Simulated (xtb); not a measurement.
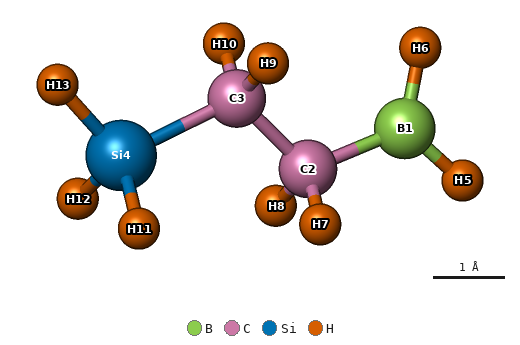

Figure 1. The structure (ball-and-stick view, seen at a tilt; atoms are numbered from 1 in the order of the input). Bond lengths as drawn: B–C 1.57 Å, B–H 1.17 Å, C–C 1.53 Å, C–H 1.09 to 1.10 Å, C–Si 1.90 Å and H–Si 1.46 to 1.47 Å.

# C2H9BSi: single-point calculation

The run: single-point calculation of C2H9BSi, SMILES BCC[SiH3]. Method and program: GFN1-xTB (xtb 6.7.1 later snapshot).

The geometry comes from this level: GFN2-xTB.

Output
```
* xtb version 6.7.1
   ID    Z sym.   atoms
    1    5 B      1
    2    6 C      2, 3
    3   14 Si     4
    4    1 H      5-13

           -------------------------------------------------
          |                Calculation Setup                |
           -------------------------------------------------

          program call               : xtb geom.xyz --input xcontrol --gfn1
          coordinate file            : geom.xyz
          omp threads                :                     1

########################################################################
[WARNING] Please study the warnings concerning your input carefully
-1- prog_main_parseArguments: The use of '--gfn1' is discouraged, please use '--gfn 1' next time
########################################################################

           -------------------------------------------------
          |                 G F N 1 - x T B                 |
           -------------------------------------------------

      * Hamiltonian:
        H0-scaling (s, p, d)           1.850000    2.250000    2.000000
        zeta-weighting                 0.000000
      * Dispersion:
        s8                             2.400000
        a1                             0.630000
        a2                             5.000000
        s9                             0.000000
      * Repulsion:
        kExp                           1.500000
        rExp                           1.000000
      * Coulomb:
        alpha                          2.000000
        third order                    atomic
        anisotropic                    false
      * Halogen bond correction:
        rad-scale                      1.300000
        damping                        0.440000

          ...................................................
          :                      SETUP                      :
          :.................................................:
          :  # basis functions                  40          :
          :  # atomic orbitals                  39          :
          :  # shells                           27          :
          :  # electrons                        24          :
          :  # halogen bonds                     0          :
          :  max. iterations                   250          :
          :  Hamiltonian                  GFN1-xTB          :
          :  restarted?                      false          :
          :  GBSA solvation                  false          :
          :  PC potential                    false          :
          :  electronic temp.          300.0000000     K    :
          :  accuracy                    1.0000000          :
          :  -> integral cutoff          0.2500000E+02      :
          :  -> integral neglect         0.1000000E-07      :
          :  -> SCF convergence          0.1000000E-05 Eh   :
          :  -> wf. convergence          0.2000000E-04 e    :
          :  Broyden damping             0.1000000          :
          :  net charge                          0          :
          :  unpaired electrons                  0          :
          ...................................................

 iter      E             dE          RMSdq      gap      omega  full diag
   1    -12.4262710 -0.124263E+02  0.729E+00    4.42       0.0  T
   2    -12.4323869 -0.611596E-02  0.657E+00    4.46       1.0  T
   3    -12.4365617 -0.417472E-02  0.142E+00    3.72       1.0  T
   4    -12.4401527 -0.359107E-02  0.125E+00    3.77       1.0  T
   5    -12.4496746 -0.952189E-02  0.791E-02    3.91       1.0  T
   6    -12.4497051 -0.304742E-04  0.397E-02    3.94       1.0  T
   7    -12.4497181 -0.130083E-04  0.992E-03    3.98       2.8  T
   8    -12.4497179  0.207905E-06  0.967E-03    3.99       2.9  T
   9    -12.4497183 -0.416968E-06  0.327E-03    3.98       8.5  T
  10    -12.4497184 -0.504206E-07  0.853E-04    3.98      32.5  T
  11    -12.4497184  0.280846E-09  0.804E-04    3.98      34.5  T
  12    -12.4497184 -0.369750E-08  0.269E-04    3.98     103.3  T
  13    -12.4497184 -0.427704E-09  0.561E-05    3.98     494.2  T
  14    -12.4497184 -0.148503E-10  0.169E-05    3.98    1640.9  T

   *** convergence criteria satisfied after 14 iterations ***

         #    Occupation            Energy/Eh            Energy/eV
      -------------------------------------------------------------
         1        2.0000           -0.6514606             -17.7271
       ...           ...                  ...                  ...
         6        2.0000           -0.5054458             -13.7539
         7        2.0000           -0.4866049             -13.2412
         8        2.0000           -0.4860993             -13.2274
         9        2.0000           -0.4695397             -12.7768
        10        2.0000           -0.4691302             -12.7657
        11        2.0000           -0.4553248             -12.3900
        12        2.0000           -0.4276261             -11.6363 (HOMO)
        13                         -0.2812928              -7.6544 (LUMO)
        14                         -0.1986492              -5.4055
        15                         -0.1792901              -4.8787
        16                         -0.1770088              -4.8167
        17                         -0.1230715              -3.3489
       ...                                ...                  ...
        39                          1.3922862              37.8860
      -------------------------------------------------------------
                  HL-Gap            0.1463333 Eh            3.9819 eV
             Fermi-level           -0.3544594 Eh           -9.6453 eV

 SCC (total)                   0 d,  0 h,  0 min,  0.008 sec
 SCC setup                      ...        0 min,  0.000 sec (  0.869%)
 Dispersion                     ...        0 min,  0.000 sec (  0.412%)
 classical contributions        ...        0 min,  0.000 sec (  0.101%)
 integral evaluation            ...        0 min,  0.002 sec ( 19.553%)
 iterations                     ...        0 min,  0.003 sec ( 39.789%)
 molecular gradient             ...        0 min,  0.003 sec ( 38.130%)
 printout                       ...        0 min,  0.000 sec (  1.038%)

         :::::::::::::::::::::::::::::::::::::::::::::::::::::
         ::                     SUMMARY                     ::
         :::::::::::::::::::::::::::::::::::::::::::::::::::::
         :: total energy             -12.296846083079 Eh    ::
         :: gradient norm              0.026973810964 Eh/a0 ::
         :: HOMO-LUMO gap              3.981931168739 eV    ::
         ::.................................................::
         :: SCC energy               -12.449718363790 Eh    ::
         :: -> electrostatic           0.005478103495 Eh    ::
         :: repulsion energy           0.156928882864 Eh    ::
         :: dispersion energy         -0.004056602153 Eh    ::
         :: halogen bond corr.         0.000000000000 Eh    ::
         :: add. restraining           0.000000000000 Eh    ::
         :: total charge               0.000000000000 e     ::
         :::::::::::::::::::::::::::::::::::::::::::::::::::::

           -------------------------------------------------
          |                Property Printout                |
           -------------------------------------------------

    * Orbital Energies and Occupations

         #    Occupation            Energy/Eh            Energy/eV
      -------------------------------------------------------------
         1        2.0000           -0.6514606             -17.7271
         2        2.0000           -0.6267000             -17.0534
         3        2.0000           -0.5963096             -16.2264
         4        2.0000           -0.5669965             -15.4288
         5        2.0000           -0.5466959             -14.8764
         6        2.0000           -0.5054458             -13.7539
         7        2.0000           -0.4866049             -13.2412
         8        2.0000           -0.4860993             -13.2274
         9        2.0000           -0.4695397             -12.7768
        10        2.0000           -0.4691302             -12.7657
        11        2.0000           -0.4553248             -12.3900
        12        2.0000           -0.4276261             -11.6363 (HOMO)
        13                         -0.2812928              -7.6544 (LUMO)
        14                         -0.1986492              -5.4055
        15                         -0.1792901              -4.8787
        16                         -0.1770088              -4.8167
        17                         -0.1230715              -3.3489
        18                         -0.1100529              -2.9947
        19                         -0.0822830              -2.2390
        20                         -0.0775126              -2.1092
        21                         -0.0709371              -1.9303
        22                         -0.0650917              -1.7712
        23                         -0.0585851              -1.5942
       ...                                ...                  ...
        39                          1.3922862              37.8860
      -------------------------------------------------------------
                  HL-Gap            0.1463333 Eh            3.9819 eV
             Fermi-level           -0.3544594 Eh           -9.6453 eV

  Mulliken/CM5 charges         n(s)   n(p)   n(d)
     1      0.21575 -0.08303   1.043  1.741  0.000
     2     -0.11181 -0.15243   1.044  3.068  0.000
     3     -0.14846 -0.21550   1.027  3.122  0.000
     4      0.23318 -0.07057   1.309  1.946  0.512
     5     -0.08234  0.02564   1.082  0.000  0.000
     6     -0.08230  0.02640   1.082  0.000  0.000
     7      0.04484  0.10568   0.955  0.000  0.000
     8      0.04813  0.10931   0.952  0.000  0.000
     9      0.04798  0.10710   0.952  0.000  0.000
    10      0.04812  0.10734   0.952  0.000  0.000
    11     -0.07160  0.01273   1.072  0.000  0.000
    12     -0.07177  0.01252   1.072  0.000  0.000
    13     -0.06974  0.01481   1.070  0.000  0.000

Wiberg/Mayer (AO) data.
largest (>0.10) Wiberg bond orders for each atom

 ---------------------------------------------------------------------------
     #   Z sym  total        # sym  WBO       # sym  WBO       # sym  WBO
 ---------------------------------------------------------------------------
     1   5      3.097 --     2      1.060     6      0.972     5      0.969
     2   6      3.979 --     1      1.060     3      0.967     7      0.943
                             8      0.936
     3   6      3.956 --     4      1.062     2      0.967     9      0.930
                            10      0.930
     4  14      4.077 --     3      1.062    11      0.937    12      0.937
                            13      0.936
     5   1      0.999 --     1      0.969
     6   1      0.998 --     1      0.972
     7   1      1.003 --     2      0.943
     8   1      1.002 --     2      0.936
     9   1      1.001 --     3      0.930
    10   1      1.001 --     3      0.930
    11   1      0.989 --     4      0.937
    12   1      0.989 --     4      0.937
    13   1      0.990 --     4      0.936
 ---------------------------------------------------------------------------

Topologies differ in total number of bonds
Writing topology from bond orders to xtbtopo.mol

 dipole moment from electron density (au)
     X       Y       Z
  -0.0732   0.1230  -0.0477  total (Debye):    0.383

           -------------------------------------------------
          | TOTAL ENERGY              -12.296846083079 Eh   |
          | GRADIENT NORM               0.026973810964 Eh/α |
          | HOMO-LUMO GAP               3.981931168739 eV   |
           -------------------------------------------------

------------------------------------------------------------------------
------------------------------------------------------------------------
 total:
 *  cpu-time:     0 d,  0 h,  0 min,  0.013 sec
 * ratio c/w:     0.999 speedup
 SCF:
 *  cpu-time:     0 d,  0 h,  0 min,  0.008 sec
 * ratio c/w:     0.998 speedup
```

Standard error
```
normal termination of xtb
```

This output came from the following input.

The input (geom.xyz)
```
13
start
B     -0.97911000     1.99236000    -0.57701000
C     -0.58429000     0.47576000    -0.53229000
C      0.47610000     0.05994000     0.49574000
Si     0.83014000    -1.80696000     0.48429000
H     -1.73896000     2.35727000    -1.38878000
H     -0.53780000     2.76124000     0.18471000
H     -0.25968000     0.15638000    -1.52877000
H     -1.49849000    -0.10319000    -0.35373000
H      1.39624000     0.61322000     0.29702000
H      0.14667000     0.36841000     1.48989000
H      1.28100000    -2.21114000    -0.85089000
H     -0.39841000    -2.53707000     0.81208000
H      1.86661000    -2.12620000     1.46775000
```

File xcontrol
```
$chrg 0
$spin 0
$scc
   broydamp=0.1
$end
```

Launched with:
```bash
xtb geom.xyz --input xcontrol --gfn1 | tee run.log
```

Key numbers

- outcome: converged
- electrons treated: 24
- total energy: −12.296846 hartree
- dispersion energy: −0.004057 hartree
- basis functions: 40
- HOMO: −11.64 eV
- LUMO: −7.65 eV
- dipole moment: 0.38 D
- hardware: 1 thread of Arm Neoverse V2, 24 GiB of memory available, shared host
- peak memory: 0.072 GiB

Settings chosen away from the usual ones: method = gfn1-xtb; task = energy; x = {"broyden_damping": 0.1}.
